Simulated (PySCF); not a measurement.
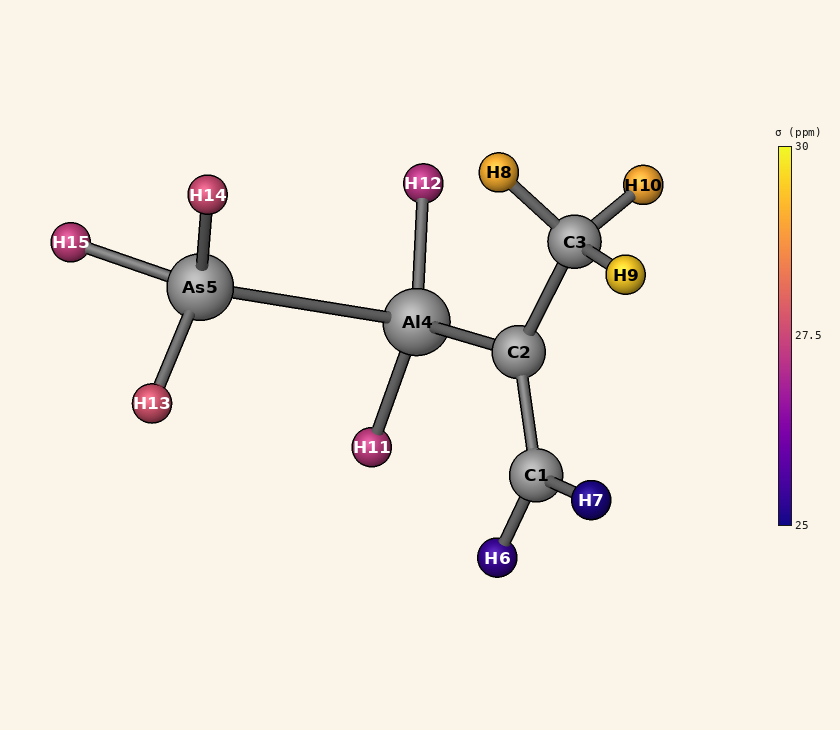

Atoms are coloured by their isotropic NMR shieldings (H only, the others grey). Computed geometry: PBE0-D3(BJ)/def2-SVP optimisation. No frequency run is at hand to confirm it as a minimum. Properties computed with GIAO PBE0/pcSseg-1 NMR shielding, non-relativistic, IEF-PCM chloroform (PySCF 2.14.0).

### Which H atom is the most shielded (lowest chemical shift)?

H9 (29.50 ppm).

### Which H atom is the least shielded (highest chemical shift)?

H7 (25.13 ppm).

### How wide is the range of H shifts?

4.37 ppm.

List the isotropic NMR shieldings of the H atoms.

| atom | σ (ppm) |
| --- | --- |
| H6 | 25.40 |
| H7 | 25.13 |
| H8 | 29.14 |
| H9 | 29.50 |
| H10 | 29.06 |
| H11 | 27.32 |
| H12 | 27.22 |
| H13 | 27.73 |
| H14 | 27.59 |
| H15 | 27.38 |

The PBE0/pcSseg-1 NMR shielding run behind this (15 atoms in its input) took 18 s (wall time) on one thread of Intel Xeon Platinum 8488C, with a peak memory of 0.93 GiB. The host was shared with other jobs.
